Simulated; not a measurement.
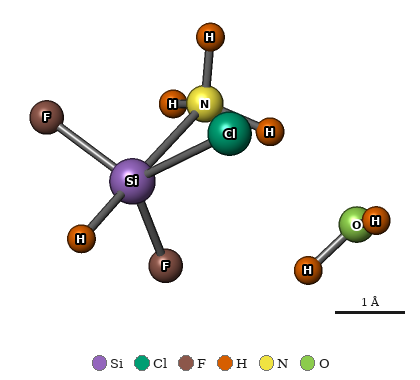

*The starting structure (ball-and-stick view, seen at a tilt).*

Bond lengths as drawn: Cl–Si 2.13 Å, F–Si 1.62 to 1.64 Å, H–N 1.02 to 1.04 Å, H–O 0.97 Å, H–Si 1.48 Å and N–Si 2.02 Å.

# SiNH6ClOF2: nudged elastic band

System: SiNH6ClOF2.
Method: RKS PBE0/6-31G*.

One setting was made poor on purpose. It belongs to a series of runs on one base structure; here: band between the two ends.

The input:
```yaml
crystal:
  periodic: [false, false, false]
  atoms:
    - { symbol: Si, position_ang: [-0.536646, 0.927343, -0.824552] }
    - { symbol: Cl, position_ang: [1.557073, 0.892823, -1.21794] }
    - { symbol: F, position_ang: [-1.609243, 0.389035, -1.918221] }
    - { symbol: F, position_ang: [-0.992984, 0.998918, 0.750877] }
    - { symbol: H, position_ang: [-0.670666, 2.374963, -1.114464] }
    - { symbol: H, position_ang: [0.278804, -1.134934, 0.437819] }
    - { symbol: "N", position_ang: [-0.308632, -1.038255, -0.410286] }
    - { symbol: H, position_ang: [1.872177, -0.06533, 1.660266] }
    - { symbol: O, position_ang: [1.082572, -0.520405, 1.985744] }
    - { symbol: H, position_ang: [-1.21664, -1.463401, -0.226174] }
    - { symbol: H, position_ang: [0.123417, -1.546237, -1.179567] }
    - { symbol: H, position_ang: [0.420771, 0.18558, 2.056497] }
basis:
  gaussian: { orbitals: "6-31G*" }
hamiltonian:
  xc: pbe0
neb:
  order_check: false
  images: 5
  f_tol: 0.03
  max_iterations: 60
  initial_path: linear
  final_atoms:
    - { symbol: Si, position_ang: [-1.32059864, 0.72484385, -0.81655142] }
    - { symbol: Cl, position_ang: [2.84999917, 0.20567604, -0.44191736] }
    - { symbol: F, position_ang: [-2.3455491, 0.64365865, -2.03976466] }
    - { symbol: F, position_ang: [-2.2143278, 1.03549597, 0.47150176] }
    - { symbol: H, position_ang: [-0.33588861, 1.79421434, -1.03914709] }
    - { symbol: H, position_ang: [0.35368317, -0.68539311, 1.17025271] }
    - { symbol: "N", position_ang: [-0.49367242, -0.75919573, -0.5280531] }
    - { symbol: H, position_ang: [2.17468528, -0.10930162, 0.68500744] }
    - { symbol: O, position_ang: [1.10915856, -0.55599501, 1.79297525] }
    - { symbol: H, position_ang: [-1.02250799, -1.62423179, -0.57943109] }
    - { symbol: H, position_ang: [0.38528629, -0.85697744, -1.03389485] }
    - { symbol: H, position_ang: [0.8597351, 0.18730585, 2.35902142] }
```

Command:
```bash
dft run input.yaml --threads 2 --pin off --max-ram 3072MiB --backend cpu --events-out ev --progress --plain --runs-dir out
```

Log:
```
Engine: dft, x86_64-unknown-linux-gnu
Functional definition: PBE0
  parameter a = 0.25
  parameter kappa = 0.804
  parameter beta = 0.06672455060314922
  exchange = (1 - a)*pbe_x(kappa = kappa, mu = beta*pi^2/3) + a*exact_x
  correlation = pbe_c(beta = beta)
1135 factors; integrals over basis functions are off by at most 5.2e-4 eV
mean field evaluation 1: about -29449.0938 eV, gradient 6.5e1 eV
mean field evaluation 2: about -29444.9133 eV, gradient 8.2e1 eV
mean field evaluation 4: about -29456.1351 eV, gradient 2.2e0 eV
mean field evaluation 8: about -29456.1785 eV, gradient 1.2e-1 eV
mean field evaluation 16: about -29456.1786 eV, gradient 2.6e-5 eV
mean field -29456.17857453 eV, -1082.4945964991 hartree, gradient 2.6e-5 eV, S^2 0.000000; 0 other end points of the search recorded, 0 dependent functions left out
the calculation of the forces begins
reference -29456.17860029 eV, -1082.4945974458 hartree; 35, 35 occupied and 75, 75 virtual orbitals, 1135 factors
1133 factors; integrals over basis functions are off by at most 6.1e-4 eV
mean field evaluation 32: about -29455.5857 eV, gradient 7.1e-5 eV
mean field -29455.58565500 eV, -1082.4728071080 hartree, gradient 7.2e-5 eV, S^2 0.000000; 0 other end points of the search recorded, 0 dependent functions left out
[... from here on the field's lines of each further geometry are left out, up to the last ...]
NEB iter   1: max|band force component| = 4.912e0 eV/Å  barrier→ = 2.7548 eV  barrier← = 2.1619 eV  Δτ_max = 0.2000 Å  (185 SCF iters)
NEB iter   2: max|band force component| = 1.788e0 eV/Å  barrier→ = 1.2601 eV  barrier← = 0.6671 eV  Δτ_max = 0.2000 Å  (140 SCF iters)
NEB iter   3: max|band force component| = 2.419e0 eV/Å  barrier→ = 1.0487 eV  barrier← = 0.4557 eV  Δτ_max = 0.0998 Å  (138 SCF iters)
NEB iter   4: max|band force component| = 4.548e-1 eV/Å  barrier→ = 0.9445 eV  barrier← = 0.3516 eV  CI = image 3  Δτ_max = 0.2000 Å  (142 SCF iters)
NEB iter   5: max|band force component| = 7.629e-1 eV/Å  barrier→ = 0.9430 eV  barrier← = 0.3501 eV  CI = image 3  Δτ_max = 0.1003 Å  (141 SCF iters)
NEB iter   6: max|band force component| = 3.544e-1 eV/Å  barrier→ = 0.9107 eV  barrier← = 0.3178 eV  CI = image 3  Δτ_max = 0.2000 Å  (142 SCF iters)
NEB iter   7: max|band force component| = 7.352e-1 eV/Å  barrier→ = 0.8963 eV  barrier← = 0.3034 eV  CI = image 3  Δτ_max = 0.1009 Å  (142 SCF iters)
NEB iter   8: max|band force component| = 3.319e-1 eV/Å  barrier→ = 0.8865 eV  barrier← = 0.2936 eV  CI = image 3  Δτ_max = 0.2000 Å  (141 SCF iters)
NEB iter   9: max|band force component| = 3.106e-1 eV/Å  barrier→ = 0.8844 eV  barrier← = 0.2915 eV  CI = image 3  Δτ_max = 0.0710 Å  (139 SCF iters)
NEB iter  10: max|band force component| = 2.581e-1 eV/Å  barrier→ = 0.8704 eV  barrier← = 0.2774 eV  CI = image 3  Δτ_max = 0.1716 Å  (141 SCF iters)
NEB iter  11: max|band force component| = 2.164e-1 eV/Å  barrier→ = 0.8576 eV  barrier← = 0.2647 eV  CI = image 3  Δτ_max = 0.0944 Å  (142 SCF iters)
NEB iter  12: max|band force component| = 2.494e-1 eV/Å  barrier→ = 0.8468 eV  barrier← = 0.2539 eV  CI = image 3  Δτ_max = 0.0473 Å  (141 SCF iters)
NEB iter  13: max|band force component| = 1.553e-1 eV/Å  barrier→ = 0.8411 eV  barrier← = 0.2482 eV  CI = image 3  Δτ_max = 0.0473 Å  (141 SCF iters)
NEB iter  14: max|band force component| = 1.293e-1 eV/Å  barrier→ = 0.8355 eV  barrier← = 0.2426 eV  CI = image 3  Δτ_max = 0.0472 Å  (142 SCF iters)
NEB iter  15: max|band force component| = 1.260e-1 eV/Å  barrier→ = 0.8299 eV  barrier← = 0.2370 eV  CI = image 3  Δτ_max = 0.0472 Å  (142 SCF iters)
NEB iter  16: max|band force component| = 1.196e-1 eV/Å  barrier→ = 0.8241 eV  barrier← = 0.2312 eV  CI = image 3  Δτ_max = 0.0472 Å  (143 SCF iters)
NEB iter  17: max|band force component| = 1.125e-1 eV/Å  barrier→ = 0.8180 eV  barrier← = 0.2251 eV  CI = image 3  Δτ_max = 0.0472 Å  (142 SCF iters)
NEB iter  18: max|band force component| = 1.378e-1 eV/Å  barrier→ = 0.8116 eV  barrier← = 0.2187 eV  CI = image 3  Δτ_max = 0.0472 Å  (138 SCF iters)
NEB iter  19: max|band force component| = 1.632e-1 eV/Å  barrier→ = 0.8049 eV  barrier← = 0.2120 eV  CI = image 3  Δτ_max = 0.0472 Å  (136 SCF iters)
NEB iter  20: max|band force component| = 1.882e-1 eV/Å  barrier→ = 0.7979 eV  barrier← = 0.2049 eV  CI = image 3  Δτ_max = 0.0945 Å  (136 SCF iters)
NEB iter  21: max|band force component| = 2.434e-1 eV/Å  barrier→ = 0.7835 eV  barrier← = 0.1906 eV  CI = image 3  Δτ_max = 0.0946 Å  (141 SCF iters)
NEB iter  22: max|band force component| = 2.963e-1 eV/Å  barrier→ = 0.7700 eV  barrier← = 0.1771 eV  CI = image 3  Δτ_max = 0.0945 Å  (143 SCF iters)
NEB iter  23: max|band force component| = 2.798e-1 eV/Å  barrier→ = 0.7574 eV  barrier← = 0.1645 eV  CI = image 3  Δτ_max = 0.0527 Å  (142 SCF iters)
NEB iter  24: max|band force component| = 1.455e-1 eV/Å  barrier→ = 0.7485 eV  barrier← = 0.1556 eV  CI = image 3  Δτ_max = 0.0568 Å  (131 SCF iters)
NEB iter  25: max|band force component| = 1.024e-1 eV/Å  barrier→ = 0.7462 eV  barrier← = 0.1533 eV  CI = image 3  Δτ_max = 0.0321 Å  (124 SCF iters)
NEB iter  26: max|band force component| = 7.284e-2 eV/Å  barrier→ = 0.7452 eV  barrier← = 0.1523 eV  CI = image 3  Δτ_max = 0.0175 Å  (132 SCF iters)
NEB iter  27: max|band force component| = 3.816e-2 eV/Å  barrier→ = 0.7450 eV  barrier← = 0.1521 eV  CI = image 3  Δτ_max = 0.0133 Å  (115 SCF iters)
the calculation of the forces begins
reference -29455.59805906 eV, -1082.4732629489 hartree; 35, 35 occupied and 75, 75 virtual orbitals, 1135 factors
1135 factors; integrals over basis functions are off by at most 5.3e-4 eV
mean field -29455.43366070 eV, -1082.4672214208 hartree, gradient 2.3e-5 eV, S^2 0.000000; 1 other end points of the search recorded, 0 dependent functions left out
the calculation of the forces begins
reference -29455.43368787 eV, -1082.4672224192 hartree; 35, 35 occupied and 75, 75 virtual orbitals, 1135 factors
NEB iter  28: max|band force component| = 2.694e-2 eV/Å  barrier→ = 0.7449 eV  barrier← = 0.1520 eV  CI = image 3  Δτ_max = 0.0000 Å  (245 SCF iters)
```

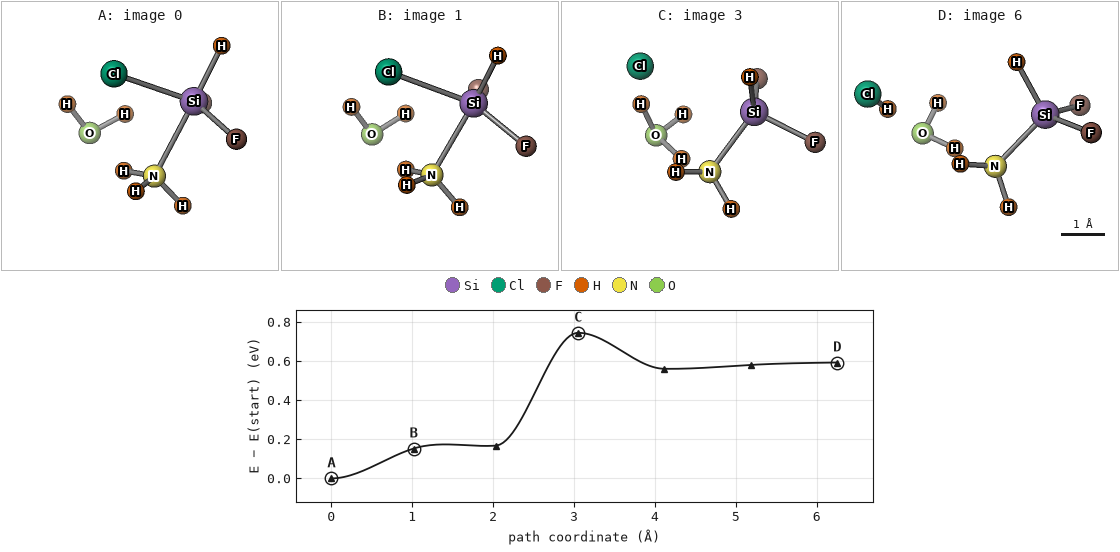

*Images of the last band (counted from 0; ball-and-stick, seen at a tilt) above the energy along the path; the line is a cubic interpolation that uses the forces.*

The highest image is number 3, 0.745 eV above the start and 0.152 eV above the end (the climbing image); the end lies 0.593 eV above the start. The path is 6.25 Å long. The band converged in 28 iterations.

```
Total energy: -29455.43368787 eV, -1082.4672224192 hartree
Atom 0 at    -0.928064     0.683534    -0.716284 Å, force    -0.010080    -0.005750    -0.005305 eV/Å
Atom 1 at     1.924623     1.124336    -0.427549 Å, force     0.002591     0.000809    -0.005616 eV/Å
Atom 2 at    -2.481548     0.309661    -0.919814 Å, force     0.005849     0.003502    -0.001263 eV/Å
Atom 3 at    -0.922500     1.342736     0.747985 Å, force     0.000563    -0.001084     0.008766 eV/Å
Atom 4 at    -0.564212     1.555339    -1.832336 Å, force    -0.000894    -0.002689     0.000478 eV/Å
Atom 5 at     0.394196    -0.905824     0.795174 Å, force     0.001355     0.002431    -0.000511 eV/Å
Atom 6 at    -0.232165    -0.945649    -0.545232 Å, force     0.004538     0.010151    -0.005712 eV/Å
Atom 7 at     1.601687     0.136406     0.983090 Å, force    -0.002342    -0.008363     0.004990 eV/Å
Atom 8 at     1.045579    -0.559486     1.611114 Å, force    -0.000568     0.006434    -0.002859 eV/Å
Atom 9 at    -0.914471    -1.680788    -0.722369 Å, force    -0.000134    -0.000958     0.003337 eV/Å
Atom 10 at     0.587751    -1.079475    -1.136260 Å, force     0.000697    -0.002169     0.003119 eV/Å
Atom 11 at     0.489129     0.019310     2.162480 Å, force    -0.001574    -0.002313     0.000576 eV/Å
Dipole moment:    -0.538366    -0.806514     0.198821 e Å
this run last wrote the band of iteration 28 to [file]
```

The last band as extended XYZ (Å, eV, eV/Å):
```
12
Properties=species:S:1:pos:R:3:forces:R:3 image=0 energy=-29456.17858
Si   -0.5366    0.9273   -0.8246    0.0018  -0.0027   0.0008
Cl    1.5571    0.8928   -1.2179   -0.0002  -0.0001  -0.0026
F    -1.6092    0.3890   -1.9182    0.0008  -0.0009  -0.0002
F    -0.9930    0.9989    0.7509    0.0004  -0.0002   0.0002
H    -0.6707    2.3750   -1.1145   -0.0012   0.0035   0.0002
H     0.2788   -1.1349    0.4378    0.0020  -0.0021   0.0021
N    -0.3086   -1.0383   -0.4103   -0.0015   0.0052  -0.0008
H     1.8722   -0.0653    1.6603   -0.0009   0.0002   0.0009
O     1.0826   -0.5204    1.9857   -0.0023   0.0010   0.0000
H    -1.2166   -1.4634   -0.2262   -0.0012  -0.0015   0.0004
H     0.1234   -1.5462   -1.1796    0.0005  -0.0014  -0.0014
H     0.4208    0.1856    2.0565    0.0018  -0.0011   0.0003
12
Properties=species:S:1:pos:R:3:forces:R:3 image=1 energy=-29456.02573
Si   -0.6145    0.8978   -0.7877   -0.0058   0.0082  -0.0057
Cl    1.5747    1.0080   -0.9895   -0.0093  -0.0146  -0.0362
F    -2.0353    0.3124   -1.3570    0.0251  -0.0113  -0.0748
F    -0.8514    1.2128    0.7864   -0.0104  -0.0316   0.0000
H    -0.7126    2.1600   -1.5511   -0.0087   0.0577   0.0502
H     0.2713   -1.0950    0.4361    0.0091   0.0007   0.0016
N    -0.2279   -1.0164   -0.4772   -0.0086  -0.0125   0.0208
H     1.8048   -0.0884    1.5178    0.0155  -0.0001   0.0120
O     1.0746   -0.5686    1.9390    0.0076   0.0053   0.0103
H    -1.0959   -1.5498   -0.4518   -0.0069   0.0027   0.0242
H     0.3758   -1.4079   -1.1984   -0.0135  -0.0149   0.0075
H     0.4363    0.1353    2.1333    0.0060   0.0104  -0.0099
12
Properties=species:S:1:pos:R:3:forces:R:3 image=2 energy=-29456.01082
Si   -0.6675    0.8486   -0.7177   -0.0034   0.0124  -0.0116
Cl    1.5777    1.1895   -0.7160   -0.0097   0.0063  -0.0181
F    -2.2142    0.2950   -0.8065    0.0120  -0.0037   0.0049
F    -0.7877    1.4463    0.7803    0.0025   0.0008   0.0083
H    -0.7330    1.6895   -1.9262   -0.0048   0.0056  -0.0034
H     0.2633   -1.0792    0.3856   -0.0007  -0.0037  -0.0386
N    -0.1519   -0.9905   -0.5805    0.0072  -0.0053   0.0257
H     1.6769   -0.0146    1.4200    0.0099   0.0022   0.0143
O     1.0271   -0.5872    1.8670   -0.0149  -0.0162   0.0117
H    -0.9598   -1.6049   -0.6803   -0.0011   0.0043  -0.0003
H     0.5770   -1.2470   -1.2452    0.0030  -0.0111   0.0022
H     0.3921    0.0546    2.2196    0.0000   0.0084   0.0049
12
Properties=species:S:1:pos:R:3:forces:R:3 image=3 energy=-29455.43366
Si   -0.9281    0.6835   -0.7163   -0.0101  -0.0057  -0.0053
Cl    1.9246    1.1243   -0.4275    0.0026   0.0008  -0.0056
F    -2.4815    0.3097   -0.9198    0.0058   0.0035  -0.0013
F    -0.9225    1.3427    0.7480    0.0006  -0.0011   0.0088
H    -0.5642    1.5553   -1.8323   -0.0009  -0.0027   0.0005
H     0.3942   -0.9058    0.7952    0.0014   0.0024  -0.0005
N    -0.2322   -0.9456   -0.5452    0.0045   0.0102  -0.0057
H     1.6017    0.1364    0.9831   -0.0023  -0.0084   0.0050
O     1.0456   -0.5595    1.6111   -0.0006   0.0064  -0.0029
H    -0.9145   -1.6808   -0.7224   -0.0001  -0.0010   0.0033
H     0.5878   -1.0795   -1.1363    0.0007  -0.0022   0.0031
H     0.4891    0.0193    2.1625   -0.0016  -0.0023   0.0006
12
Properties=species:S:1:pos:R:3:forces:R:3 image=4 energy=-29455.61779
Si   -1.1953    0.5882   -0.7154   -0.0034   0.0056  -0.0026
Cl    2.5305    0.8186   -0.3745    0.0083  -0.0004  -0.0033
F    -2.7449    0.2458   -0.8975   -0.0033  -0.0019  -0.0017
F    -1.0626    1.2717    0.7309   -0.0012  -0.0015   0.0008
H    -0.7456    1.5542   -1.7279   -0.0018  -0.0002   0.0023
H     0.4296   -0.8809    1.1015   -0.0028   0.0005  -0.0009
N    -0.3548   -0.9163   -0.6907    0.0011  -0.0054   0.0024
H     1.9557    0.2521    0.7210   -0.0003  -0.0022   0.0026
O     1.0351   -0.4818    1.7681    0.0065   0.0017   0.0068
H    -0.8952   -1.7436   -0.9173   -0.0014   0.0004  -0.0044
H     0.5469   -0.9318   -1.1597   -0.0003   0.0016  -0.0009
H     0.5006    0.2240    2.1614   -0.0013   0.0016  -0.0012
12
Properties=species:S:1:pos:R:3:forces:R:3 image=5 energy=-29455.59803
Si   -1.3477    0.5429   -0.6701    0.0063  -0.0025  -0.0014
Cl    2.6907    0.6637   -0.6014   -0.0014   0.0033   0.0038
F    -2.7732    0.2499   -1.3278   -0.0052  -0.0009   0.0111
F    -1.6565    1.0180    0.8288    0.0134   0.0054   0.0045
H    -0.6351    1.6114   -1.3832    0.0000  -0.0026  -0.0082
H     0.4967   -0.7155    1.1000   -0.0016  -0.0019  -0.0002
N    -0.4077   -0.8980   -0.5897   -0.0017   0.0008  -0.0039
H     2.1225    0.2464    0.5520   -0.0023   0.0023   0.0018
O     1.1959   -0.3684    1.7022   -0.0025   0.0000   0.0009
H    -0.8844   -1.7905   -0.6572    0.0012  -0.0016  -0.0049
H     0.4371   -0.8968   -1.1561    0.0018  -0.0017  -0.0019
H     0.7618    0.3370    2.2025   -0.0080  -0.0004  -0.0015
12
Properties=species:S:1:pos:R:3:forces:R:3 image=6 energy=-29455.58565
Si   -1.5051    0.5075   -0.6429   -0.0116   0.0119  -0.0053
Cl    2.7098    0.5772   -0.8271   -0.0024  -0.0017   0.0065
F    -2.6604    0.2427   -1.7145    0.0110   0.0039   0.0116
F    -2.2562    0.7395    0.7486    0.0099  -0.0029  -0.0120
H    -0.7181    1.6927   -1.0154   -0.0090  -0.0134   0.0033
H     0.5972   -0.5878    1.1235    0.0025   0.0017   0.0038
N    -0.4474   -0.8382   -0.4430    0.0033  -0.0007   0.0020
H     2.2395    0.2139    0.3862    0.0024   0.0031  -0.0063
O     1.4024   -0.3339    1.6358   -0.0056   0.0036   0.0019
H    -0.8517   -1.7687   -0.4072   -0.0013   0.0007  -0.0008
H     0.3623   -0.8331   -1.0613   -0.0008  -0.0002  -0.0002
H     1.1278    0.3883    2.2173    0.0016  -0.0060  -0.0045
```

Key numbers:

| quantity | value |
| --- | --- |
| outcome | converged |
| highest image above the start | 0.745 eV |
| highest image above the end | 0.152 eV |
| hardware | 2 threads of AMD EPYC (Zen 3), 16 GiB of memory available, shared host |
| wall time | 6 min (CPU time 12 min) |
| peak memory | 0.3 GiB |

Remarks:

A deliberately poor setting: straight start. Whether the highest image is a saddle point, and of what order, was not checked.
